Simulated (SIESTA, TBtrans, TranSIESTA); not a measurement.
# Green-function transport: 5 atomic layers of GaP(001), P-terminated, between Fe(100) leads, part 3 of 4

How much does the conductance of 5 atomic layers of GaP(001), P-terminated, between Fe(100) leads change when one lead's moments are turned? The current runs along the third cell vector; the first and last atoms are layers of the leads.

SIESTA 5.4.2, TranSIESTA 5.4.2 and TBtrans 5.4.2; LDA, numerical atomic orbitals (SZP), PseudoDojo norm-conserving files converted to PSML; Green functions with half-infinite leads (the session's first sound run).

So far. Step 2 (Bulk run of the lead): SIESTA lists orbital radii in bohr. The longest on the lead's atoms, 6.52 bohr, is 3.45 Å, so two such orbitals overlap up to 6.90 Å; the nearest atoms of layers two apart are 10.11 Å apart. The projectors of the pseudopotentials let the Hamiltonian reach a little farther than the overlap. Step 3 (Self-consistent junction, 0 V, case parallel): The open region is not held to a fixed charge; it ends 0.0011 electron over neutrality, which is small.

## 4. Transmission at zero bias, case parallel

This step: LDA, numerical atomic orbitals (SZP), PseudoDojo norm-conserving files converted to PSML; open system by non-equilibrium Green functions (TBtrans 5.4.2).

With the Hamiltonian fixed, the transmission follows on an energy grid along the real axis; no further self-consistency is needed.

Contents of TBT.fdf:

```
TS.Voltage 0 eV
%block TBT.k
  12 0 0 0.0
  0 12 0 0.0
  0 0 1 0.0
%endblock TBT.k
%block TBT.Contour.line
  from -1.02 eV to 1.02 eV
  delta 0.04 eV
  method mid-rule
%endblock TBT.Contour.line
TBT.T.Bulk true
TBT.DOS.Gf true
TBT.T.Eig 0
TBT.Elecs.Eta 0.0001 eV
%include DEV.fdf
```

Launch:

```console
OMP_NUM_THREADS=1 mpirun -n 4 tbtrans TBT.fdf > parallel.tbt0.out
```

The program printed:

```text
[set-up: chosen lines alone; mixer, timer, moment and ruler lines and repeats of a warning are left out throughout]
                           *  WELCOME TO TBtrans  *
reinit: Reading from file TBT.fdf
reinit: System Label: DEV
tbt: Number of transport k-points = 74
tbt: Electronic temperature (reference)             =  300.0000 K
tbt: No applied bias
tbt:           >> Electrodes <<
tbt: >> Left
tbt:   Chemical shift                               =    0.000000 eV
tbt:   Electronic temperature                       =  300.000000 K
tbt:   Electrode self-energy imaginary Eta          =  0.1000E-03 eV
tbt: >> Right
tbt:   Chemical shift                               =    0.000000 eV
tbt:   Electronic temperature                       =  300.000000 K
tbt:   Electrode self-energy imaginary Eta          =  0.1000E-03 eV
ts:              >> TBtrans contour <<
 Left principal cell is perfect!
 Right principal cell is perfect!
Region (15): [A]-device
  [ 13 -- 27 ]
  [ 1 -- 12 ]
  [ 13 -- 18 ]
  [ 28 -- 39 ]
  [ 20 -- 27 ]
Region (3): [TRI] device region
tbt: [memory] sum of electrode and sparse: 13.066 MB
tbt: Estimated file size of DEV.TBT_UP.nc: 7.207 MB
[...]
Currents (ensure entire Fermi function window):
Left -> Right, V [V] / I [A]:  0.00000     V /  0.00000     A
Left -> Right, V [V] / P [W]:  0.00000     V /  0.00000     W
[...]
tbt: Estimated file size of DEV.TBT_DN.nc: 7.207 MB
[...]
Currents (ensure entire Fermi function window):
Left -> Right, V [V] / I [A]:  0.00000     V /  0.00000     A
Left -> Right, V [V] / P [W]:  0.00000     V /  0.00000     W
```

Wall time 11 min (4 MPI ranks of Intel Xeon Platinum 8259CL at 2.50GHz (Skylake/Cascade Lake), shared host); peak memory 0.3 GiB.

This step gave:

| Property | Result |
| --- | --- |
| transmission of spin up | 0.4170 |
| transmission of spin down | 0.2959 |
| open channels, spin up | 4.273 |
| open channels, spin down | 1.346 |
| conductance | 0.3382 G₀ |
| conductance per area | 1.64e14 S/m² |

Each spin. Transmission against energy, zero at the Fermi level:

| energy (eV) | up | down |
| --- | --- | --- |
| -1.000 | 0.188 | 0.143 |
| -0.880 | 0.169 | 0.141 |
| -0.760 | 0.316 | 0.201 |
| -0.640 | 0.585 | 0.176 |
| -0.560 | 0.592 | 0.207 |
| -0.520 | 0.574 | 0.237 |
| -0.400 | 0.527 | 0.175 |
| -0.280 | 0.451 | 0.118 |
| -0.160 | 0.392 | 0.130 |
| -0.040 | 0.404 | 0.273 |
| 0.000 | 0.417 | 0.296 |
| 0.040 | 0.414 | 0.268 |
| 0.160 | 0.359 | 0.196 |
| 0.280 | 0.336 | 0.137 |
| 0.400 | 0.390 | 0.0803 |
| 0.440 | 0.409 | 0.0659 |
| 0.520 | 0.360 | 0.0431 |
| 0.640 | 0.363 | 0.0336 |
| 0.760 | 0.415 | 0.0365 |
| 0.800 | 0.477 | 0.0511 |
| 0.880 | 0.436 | 0.0906 |
| 1.000 | 0.453 | 0.184 |

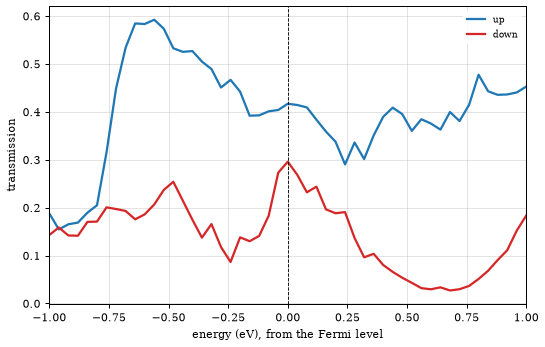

Transmission, plotted against energy.

At the mean Fermi level; k in fractions of b1, b2. Transmission by k, spin up, the first 40 of 74 rows:

| k1 | k2 | weight | t |
| --- | --- | --- | --- |
| -0.4167 | 0 | 0.01389 | 0.3425 |
| -0.3333 | 0 | 0.01389 | 0.5133 |
| -0.25 | 0 | 0.01389 | 0.3915 |
| -0.1667 | 0 | 0.01389 | 0.6571 |
| -0.08333 | 0 | 0.01389 | 0.8506 |
| 0 | 0 | 0.006944 | 0.9162 |
| 0.5 | 0 | 0.006944 | 0.2939 |
| -0.4167 | 0.08333 | 0.01389 | 0.267 |
| -0.3333 | 0.08333 | 0.01389 | 0.4681 |
| -0.25 | 0.08333 | 0.01389 | 0.927 |
| -0.1667 | 0.08333 | 0.01389 | 0.3957 |
| -0.08333 | 0.08333 | 0.01389 | 1.08 |
| 0 | 0.08333 | 0.01389 | 0.8476 |
| 0.08333 | 0.08333 | 0.01389 | 1.08 |
| 0.1667 | 0.08333 | 0.01389 | 0.3957 |
| 0.25 | 0.08333 | 0.01389 | 0.927 |
| 0.3333 | 0.08333 | 0.01389 | 0.4681 |
| 0.4167 | 0.08333 | 0.01389 | 0.267 |
| 0.5 | 0.08333 | 0.01389 | 0.2315 |
| -0.4167 | 0.1667 | 0.01389 | 0.1491 |
| -0.3333 | 0.1667 | 0.01389 | 0.2913 |
| -0.25 | 0.1667 | 0.01389 | 0.6323 |
| -0.1667 | 0.1667 | 0.01389 | 0.9062 |
| -0.08333 | 0.1667 | 0.01389 | 0.394 |
| 0 | 0.1667 | 0.01389 | 0.6547 |
| 0.08333 | 0.1667 | 0.01389 | 0.394 |
| 0.1667 | 0.1667 | 0.01389 | 0.9062 |
| 0.25 | 0.1667 | 0.01389 | 0.6323 |
| 0.3333 | 0.1667 | 0.01389 | 0.2913 |
| 0.4167 | 0.1667 | 0.01389 | 0.1491 |
| 0.5 | 0.1667 | 0.01389 | 0.07109 |
| -0.4167 | 0.25 | 0.01389 | 0.4395 |
| -0.3333 | 0.25 | 0.01389 | 0.3785 |
| -0.25 | 0.25 | 0.01389 | 0.3157 |
| -0.1667 | 0.25 | 0.01389 | 0.6302 |
| -0.08333 | 0.25 | 0.01389 | 0.9253 |
| 0 | 0.25 | 0.01389 | 0.3873 |
| 0.08333 | 0.25 | 0.01389 | 0.9253 |
| 0.1667 | 0.25 | 0.01389 | 0.6302 |
| 0.25 | 0.25 | 0.01389 | 0.3157 |

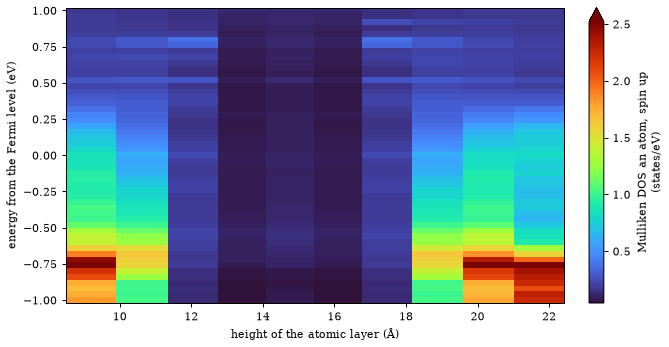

Mulliken DOS an atom, spin up over height of the atomic layer and energy from the Fermi level.

At the mean Fermi level; k in fractions of b1, b2. Transmission by k, spin down, the first 40 of 74 rows:

| k1 | k2 | weight | t |
| --- | --- | --- | --- |
| -0.4167 | 0 | 0.01389 | 0.08286 |
| -0.3333 | 0 | 0.01389 | 0.1779 |
| -0.25 | 0 | 0.01389 | 0.909 |
| -0.1667 | 0 | 0.01389 | 0.06125 |
| -0.08333 | 0 | 0.01389 | 0.2807 |
| 0 | 0 | 0.006944 | 0.08032 |
| 0.5 | 0 | 0.006944 | 1.04e-7 |
| -0.4167 | 0.08333 | 0.01389 | 0.002215 |
| -0.3333 | 0.08333 | 0.01389 | 0.6987 |
| -0.25 | 0.08333 | 0.01389 | 0.916 |
| -0.1667 | 0.08333 | 0.01389 | 0.4733 |
| -0.08333 | 0.08333 | 0.01389 | 0.1315 |
| 0 | 0.08333 | 0.01389 | 0.2814 |
| 0.08333 | 0.08333 | 0.01389 | 0.1315 |
| 0.1667 | 0.08333 | 0.01389 | 0.4733 |
| 0.25 | 0.08333 | 0.01389 | 0.916 |
| 0.3333 | 0.08333 | 0.01389 | 0.6987 |
| 0.4167 | 0.08333 | 0.01389 | 0.002215 |
| 0.5 | 0.08333 | 0.01389 | 9.37e-8 |
| -0.4167 | 0.1667 | 0.01389 | 0.1157 |
| -0.3333 | 0.1667 | 0.01389 | 0.6156 |
| -0.25 | 0.1667 | 0.01389 | 0.387 |
| -0.1667 | 0.1667 | 0.01389 | 0.9913 |
| -0.08333 | 0.1667 | 0.01389 | 0.484 |
| 0 | 0.1667 | 0.01389 | 0.06067 |
| 0.08333 | 0.1667 | 0.01389 | 0.484 |
| 0.1667 | 0.1667 | 0.01389 | 0.9913 |
| 0.25 | 0.1667 | 0.01389 | 0.387 |
| 0.3333 | 0.1667 | 0.01389 | 0.6156 |
| 0.4167 | 0.1667 | 0.01389 | 0.1157 |
| 0.5 | 0.1667 | 0.01389 | 9.55e-8 |
| -0.4167 | 0.25 | 0.01389 | 0.1224 |
| -0.3333 | 0.25 | 0.01389 | 0.004056 |
| -0.25 | 0.25 | 0.01389 | 0.9989 |
| -0.1667 | 0.25 | 0.01389 | 0.3881 |
| -0.08333 | 0.25 | 0.01389 | 0.9174 |
| 0 | 0.25 | 0.01389 | 0.9087 |
| 0.08333 | 0.25 | 0.01389 | 0.9174 |
| 0.1667 | 0.25 | 0.01389 | 0.3881 |
| 0.25 | 0.25 | 0.01389 | 0.9989 |

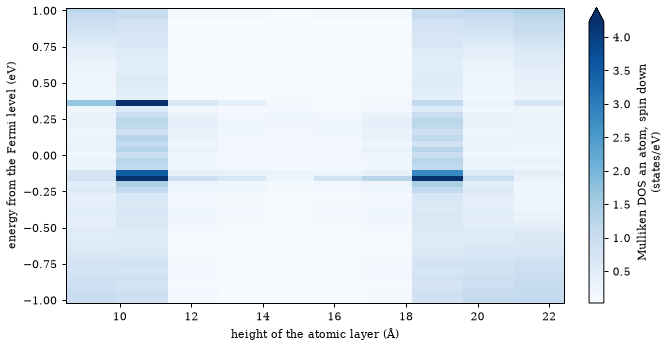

Mulliken DOS an atom, spin down over height of the atomic layer and energy from the Fermi level.

Each spin. Open channels of the lead against energy, zero at the Fermi level:

| energy (eV) | up | down |
| --- | --- | --- |
| -1.000 | 5.23 | 5.23 |
| -0.920 | 4.82 | 5.07 |
| -0.800 | 5.23 | 4.32 |
| -0.720 | 5.17 | 4.24 |
| -0.600 | 4.87 | 3.34 |
| -0.520 | 4.84 | 2.54 |
| -0.400 | 4.45 | 1.87 |
| -0.320 | 4.70 | 1.85 |
| -0.200 | 4.27 | 1.65 |
| -0.120 | 4.27 | 1.59 |
| 0.000 | 4.27 | 1.35 |
| 0.120 | 3.83 | 1.68 |
| 0.200 | 3.74 | 1.75 |
| 0.320 | 2.75 | 1.78 |
| 0.400 | 2.31 | 2.08 |
| 0.480 | 2.14 | 2.30 |
| 0.600 | 2.21 | 2.86 |
| 0.720 | 2.27 | 3.58 |
| 0.800 | 2.27 | 4.33 |
| 0.880 | 2.38 | 4.55 |
| 1.000 | 2.44 | 5.21 |

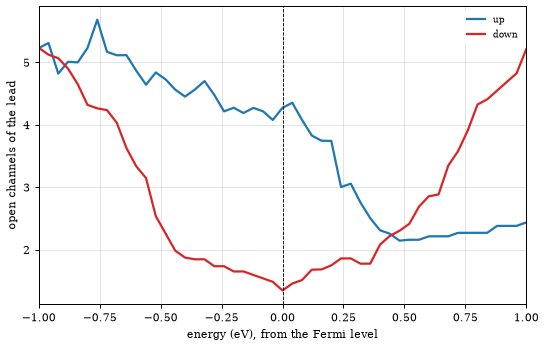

Open channels of the lead against energy.

The density of states has structure finer than the step of the table below, so its rows give means over 0.1 eV, whole bins alone (the curve runs from -1 to 1 eV). Peaks (eV: height): up -0.76: 23.6; down -0.16: 28.8, 0.36: 24.6.

Each spin; device region. The density of states by energy, zero at the Fermi level; means over each step; values in states/eV:

| energy (eV) | up | down |
| --- | --- | --- |
| -0.9 | 16.2 | 9.53 |
| -0.8 | 20.2 | 8.79 |
| -0.7 | 19.3 | 7.69 |
| -0.6 | 13.8 | 6.31 |
| -0.5 | 11.3 | 5.97 |
| -0.4 | 9.66 | 5.75 |
| -0.3 | 9.14 | 5.82 |
| -0.2 | 8.63 | 14.1 |
| -0.1 | 8.15 | 14.1 |
| 0.0 | 7.86 | 7.00 |
| 0.1 | 6.82 | 7.04 |
| 0.2 | 5.56 | 7.64 |
| 0.3 | 4.32 | 8.92 |
| 0.4 | 3.41 | 8.92 |
| 0.5 | 3.03 | 4.13 |
| 0.6 | 2.64 | 4.26 |
| 0.7 | 2.86 | 5.43 |
| 0.8 | 3.18 | 7.53 |
| 0.9 | 2.51 | 9.63 |

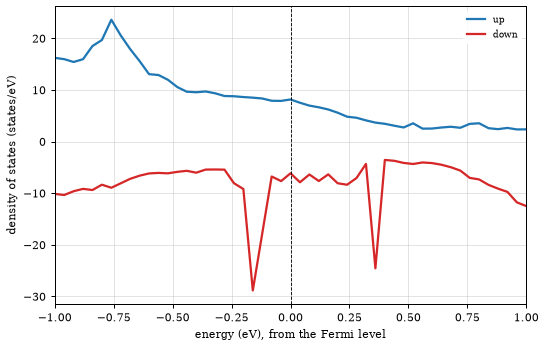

Density of states, plotted against energy. Down spins are drawn negative.

The conductance is 0.338 G0. By hand: With G0 = 2e²/h = 77.48 µS, G = 0.338 × 77.48 µS = 26.2 µS, a resistance of 38.2 kΩ a cell. Per area that is a resistance of 0.00611 Ω µm².

## 5. The second electrode, moments turned, case antiparallel

This step: LDA, numerical atomic orbitals (SZP), PseudoDojo norm-conserving files converted to PSML; periodic bulk run (SIESTA 5.4.2).

System of this step: principal layer of the right lead, moments turned. The cell holds 12 atoms: 12 Fe. Cell: a = 4.002 Å, b = 4.002 Å, c = 8.490 Å, α = 90.0°, β = 90.0°, γ = 90.0°. The structure's axis is c.

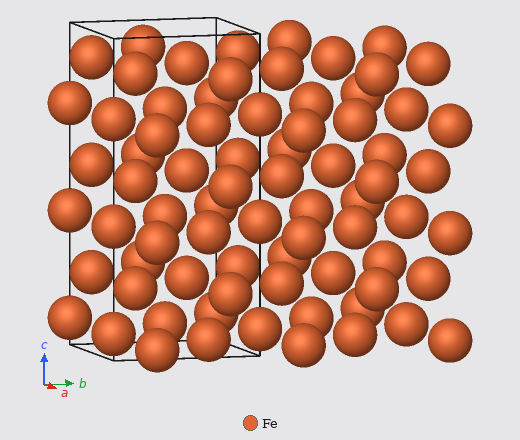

The cell of this step (iron orange). 2×2×1 cells are drawn. Some periodic images of atoms are drawn too.

With opposed moments the two leads differ, so the upper one needs an electrode run of its own, started with the moments turned.

Contents of ELECR.fdf:

```
SystemLabel ELECR
NumberOfAtoms 12
NumberOfSpecies 3
%block ChemicalSpeciesLabel
  1 26 Fe
  2 15 P
  3 31 Ga
%endblock ChemicalSpeciesLabel
LatticeConstant 1.0 Ang
%block LatticeVectors
  4.002224 0.000000 0.000000
  0.000000 4.002224 0.000000
  0.000000 0.000000 8.490000
%endblock LatticeVectors
AtomicCoordinatesFormat Ang
%block AtomicCoordinatesAndAtomicSpecies
  0.000000 0.000000 0.707500 1
  2.001112 2.001112 0.707500 1
  2.001112 0.000000 2.122500 1
  0.000000 2.001112 2.122500 1
  0.000000 0.000000 3.537500 1
  2.001112 2.001112 3.537500 1
  2.001112 0.000000 4.952500 1
  0.000000 2.001112 4.952500 1
  0.000000 0.000000 6.367500 1
  2.001112 2.001112 6.367500 1
  2.001112 0.000000 7.782500 1
  0.000000 2.001112 7.782500 1
%endblock AtomicCoordinatesAndAtomicSpecies
%block DM.InitSpin
  1 -2.50
  2 -2.50
  3 -2.50
  4 -2.50
  5 -2.50
  6 -2.50
  7 -2.50
  8 -2.50
  9 -2.50
  10 -2.50
  11 -2.50
  12 -2.50
%endblock DM.InitSpin
XC.Functional LDA
XC.Authors PW92
PAO.BasisSize SZP
PAO.EnergyShift 0.01 Ry
PAO.SplitNorm 0.15
Mesh.Cutoff 300 Ry
ElectronicTemperature 300 K
Spin polarized
MaxSCFIterations 200
SCF.MustConverge true
SCF.DM.Tolerance 0.0001
SCF.H.Tolerance 0.001 eV
SCF.Mixer.Method Pulay
SCF.Mixer.Weight 0.05
SCF.Mixer.History 10
WriteMullikenPop 1
%block kgrid.MonkhorstPack
  6 0 0 0.0
  0 6 0 0.0
  0 0 12 0.0
%endblock kgrid.MonkhorstPack
Diag.ParallelOverK true
TS.HS.Save true
TS.DE.Save true
```

Launch:

```console
OMP_NUM_THREADS=1 mpirun -n 4 siesta ELECR.fdf > antiparallel.lead2.out
```

The program printed:

```text
[set-up: chosen lines alone; mixer, timer, moment and ruler lines and repeats of a warning are left out throughout]
                           *  WELCOME TO SIESTA  *
reinit: Reading from file ELECR.fdf
reinit: System Label: ELECR
Semicore shell(s) with  8 electrons included in the valence for Fe
Semicore shell(s) with 10 electrons included in the valence for Ga
# WARNING: This information might be incomplete!
siesta: System type = bulk
initatomlists: Number of atoms, orbitals, and projectors:     12   156   216
redata: Spin configuration                          = collinear
redata: Mesh Cutoff                                 =   300.0000 Ry
redata: Max. number of SCF Iter                     =      200
Total number of electrons:   192.000000
siesta: k-grid: Number of k-points = 240
Attempting to read DM from file... Failed...
InitMesh: MESH = 48 x 48 x 90 = 207360
InitMesh: Mesh cutoff (required, used) =   300.000   310.579 Ry
[...]
iscf     Eharris(eV)        E_KS(eV)     FreeEng(eV)     dDmax    Ef(eV) dHmax(eV)
   scf:    1   -40806.938077   -40867.228611   -40867.249603  0.892436 -2.426901  6.960410
   scf:    2   -40871.279368   -40869.283731   -40869.305394  0.015385 -2.649530  6.248592
   scf:    3   -40880.724214   -40877.762590   -40877.790825  0.115674 -4.573122  0.364078
   scf:    4   -40877.848478   -40877.817742   -40877.845313  0.006258 -4.458700  0.126141
   scf:    5   -40877.887997   -40877.854292   -40877.878682  0.013098 -4.366631  0.210946
   scf:    6   -40877.861073   -40877.857735   -40877.881958  0.000575 -4.373612  0.174552
   scf:    7   -40877.871518   -40877.867502   -40877.891647  0.003557 -4.425974  0.019971
   scf:    8   -40877.867087   -40877.867304   -40877.891554  0.000573 -4.422656  0.008148
   scf:    9   -40877.868479   -40877.867855   -40877.891830  0.001086 -4.417375  0.006869
   scf:   10   -40877.867953   -40877.867903   -40877.891835  0.000190 -4.416171  0.007745
   scf:   11   -40877.868054   -40877.867972   -40877.891779  0.000557 -4.412636  0.014713
   scf:   12   -40877.867874   -40877.867926   -40877.891849  0.000566 -4.417502  0.001414
   scf:   13   -40877.867915   -40877.867921   -40877.891849  0.000028 -4.417933  0.000384
SCF Convergence by DM+H criterion
max |DM_out - DM_in|         :     0.0000282293
max |H_out - H_in|      (eV) :     0.0003838142
SCF cycle converged after 13 iterations
[...]
siesta: E_KS(eV) =           -40877.8679
[...]
Max    0.000000    constrained
[...]
siesta: Final energy (eV):
siesta:  Band Struct. =   -6903.850882
siesta:       Kinetic =   18905.332657
siesta:       Hartree =   10071.047466
siesta:         Edftu =       0.000000
siesta:       Eso     =       0.000000
siesta:    Ext. field =       0.000000
siesta:         Exch. =   -5308.667456
siesta:         Corr. =    -443.496565
siesta:     Bulk bias =       0.000000
siesta:   Exch.-corr. =   -5752.164021
siesta:  Ion-electron =  -40140.818497
siesta:       Ion-ion =  -23961.265527
siesta:       Ekinion =       0.000000
siesta: D3 dispersion =       0.000000
siesta:         Total =  -40877.867921
siesta:         Fermi =      -4.417933
[...]
WARNING: BASIS_ENTHALPY and BASIS_HARRIS_ENTHALPY files are deprecated. They will be removed in future releases.
[...]
Mulliken Atomic Populations:
Atom #   charge [q] valence [e]      Sz [e]  Species
     1     0.000000   16.000000   -2.106598  Fe
     2     0.000000   16.000000   -2.106598  Fe
     3     0.000000   16.000000   -2.106598  Fe
     4     0.000000   16.000000   -2.106598  Fe
     5     0.000000   16.000000   -2.106598  Fe
     6     0.000000   16.000000   -2.106598  Fe
     7    -0.000000   16.000000   -2.106598  Fe
     8    -0.000000   16.000000   -2.106598  Fe
     9    -0.000000   16.000000   -2.106598  Fe
    10    -0.000000   16.000000   -2.106598  Fe
    11    -0.000000   16.000000   -2.106598  Fe
    12    -0.000000   16.000000   -2.106598  Fe
-------------------------------------------
 Total     0.000000              -25.279182
[...]
Job completed
Job completed
```

It took 56 s on 4 MPI ranks; peak memory 0.89 GiB.

This step gave:

| Property | Result |
| --- | --- |
| orbitals | 156 |

(Continued in part 4 of 4.)

[Logs are printed without paths, hosts, clocks, repeated set-up lines and the standing remarks that a program may print on its own settings, such as how far it seeks lower states.]

[Hosts, paths, dates, database ids (printed as entryN), source tags and the programs' standing remarks are cut or masked in the printed files.]

[The hand estimate by Mott's formula is printed only where it lies within 25 % of the full integral.]
